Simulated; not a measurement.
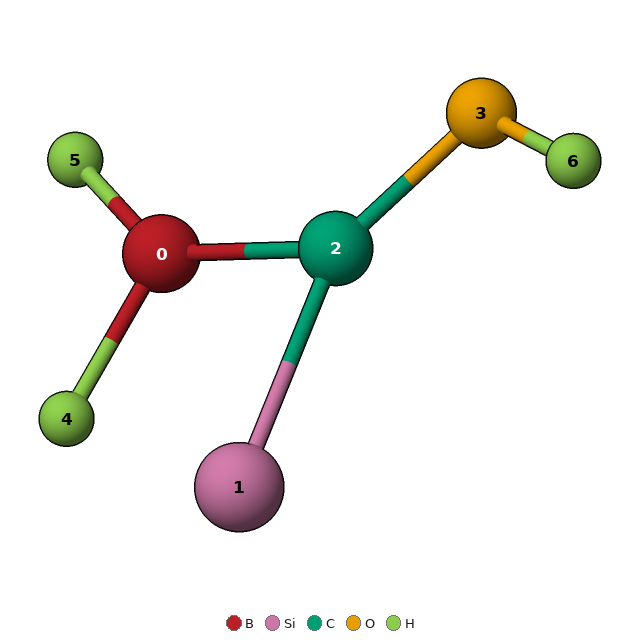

The picture shows the input geometry. Atoms are numbered from 0, in the order of the input.

Input:

```yaml
crystal:
  periodic: [false, false, false]
  atoms:
    - {symbol: B, position_ang: [-0.402474, 1.030292, -0.100417]}
    - {symbol: Si, position_ang: [-1.410208, -1.062181, -0.639553]}
    - {symbol: C, position_ang: [0.319390, -0.414758, 0.104482]}
    - {symbol: O, position_ang: [1.662429, -0.820562, 0.626258]}
    - {symbol: H, position_ang: [-1.712053, 0.821906, -0.646305]}
    - {symbol: H, position_ang: [-0.216197, 2.338630, 0.055919]}
    - {symbol: H, position_ang: [1.759112, -1.893328, 0.599617]}
basis:
  gaussian: {orbitals: def2-SVP}
hamiltonian: {xc: pbe, dispersion: d4}
relax: {f_tol: 0.03, max_steps: 250}
```

It was started with:

```sh
dft run in.yaml --threads 2 --pin off --events-out ev --progress --plain --max-ram 4352MiB
```

Output (its end):

```
mean field -11670.79900245 eV, -428.8939525885 hartree, gradient 1.3e-5 eV, S^2 0.000000; 1 other end points of the search recorded, 0 dependent functions left out
the calculation of the forces begins
reference -11670.79903347 eV, -428.8939537283 hartree; 18, 18 occupied and 57, 57 virtual orbitals, 825 factors
Total energy: -11670.94095882 eV, -428.8991693887 hartree
Atom 0 at    -0.359228     0.927606    -0.089139 Å, force    -0.001395     0.002809    -0.000371 eV/Å
Atom 1 at    -1.273730    -0.964339    -0.577904 Å, force     0.003398    -0.001730     0.001283 eV/Å
Atom 2 at     0.300058    -0.373196     0.099187 Å, force     0.000143    -0.012948    -0.000815 eV/Å
Atom 3 at     1.503531    -0.738958     0.566595 Å, force    -0.005147     0.014817    -0.001136 eV/Å
Atom 4 at    -1.545615     0.742695    -0.583510 Å, force     0.005049     0.003647     0.002298 eV/Å
Atom 5 at    -0.201875     2.118754     0.048254 Å, force    -0.001458     0.001519    -0.000515 eV/Å
Atom 6 at     1.576860    -1.712562     0.536518 Å, force    -0.000590    -0.008115    -0.000744 eV/Å
Dipole moment:     0.061538    -0.335359     0.004408 e Å
```

The run behind this (7 atoms in its input) took 8 s of wall time on 2 threads of Arm Neoverse V2. The host was shared with other jobs. The program was a development build.
